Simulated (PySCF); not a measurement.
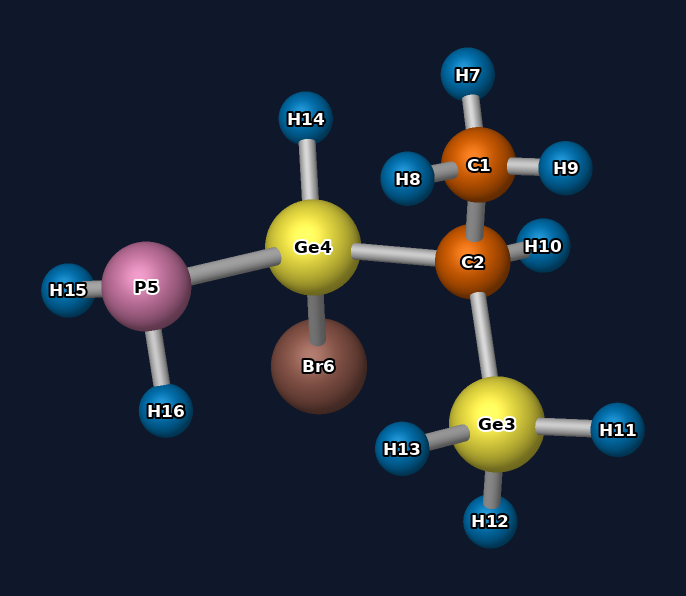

The thickness of each stick grows with its Mayer bond order. Computed geometry: GFN2-xTB optimisation. No frequency run is at hand to confirm it as a minimum. Level of theory: PBE0/pcSseg-1 (PySCF 2.14.0).

List the Mayer bond orders of C1–C2, C2–Ge3, C2–Ge4, Ge4–P5, Ge4–Br6 (bonds between heavy atoms, one of each equivalent set).

| bond | Mayer order | length (Å) |
| --- | --- | --- |
| C1–C2 | 0.99 | 1.522 |
| C2–Ge3 | 0.87 | 1.975 |
| C2–Ge4 | 0.90 | 2.010 |
| Ge4–P5 | 1.04 | 2.326 |
| Ge4–Br6 | 0.89 | 2.323 |

The geometry is semi-empirical. Around Br, Ge, P such bond lengths and angles can be off by a tenth of an ångström or more and by several degrees, and values that hang on the shape move with them.

Cost: the PBE0/pcSseg-1 NMR shielding run behind this (16 atoms in its input) took 3 min of wall time on one thread of Intel Xeon at 2.5 GHz, with a peak memory of 1.1 GiB. The host was shared, so the time is rough.
